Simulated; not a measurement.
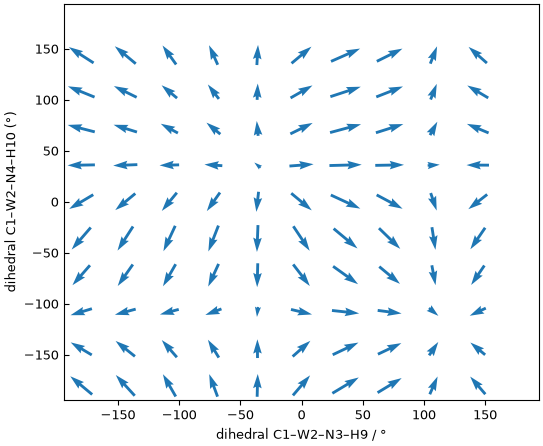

CH₅FN₂W, SMILES [CH3][W](=[NH])(=[NH])[F]. 
- The first coordinate is: dihedral C1–W2–N3–H9; the second: dihedral C1–W2–N4–H10.
- Nothing is relaxed (all other coordinates rigid).
- Grid: 10 × 10 points; 79 points were computed and 21 follow by symmetry.
- The calculation used RKS SPW92 (LDA)/def2-TZVP.

Drawn: arrows along the force (downhill), their lengths compressed.

**The arrows alone are given. Where is the energy lowest?**

The arrows converge at about dihedral C1–W2–N3–H9 = 120°, dihedral C1–W2–N4–H10 = −120° (read from the interpolated surface).

The energy map of the same scan:

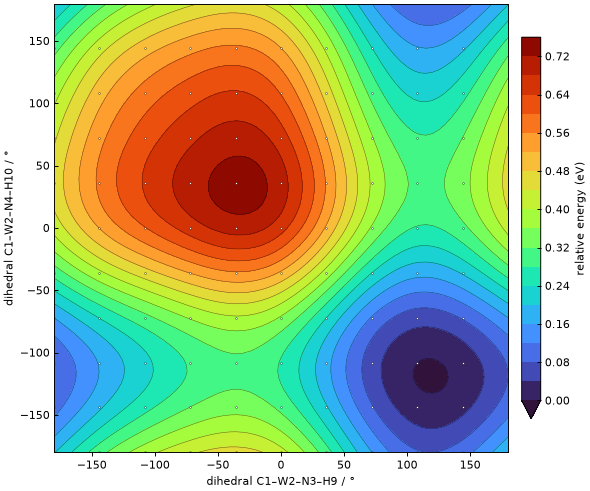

Energies are in eV, from the lowest grid point; between grid points the surface is interpolated.

The run behind this (10 atoms in its input) took 8.4 min on one thread of Arm Neoverse V2. The host was shared, and the program was a development build.
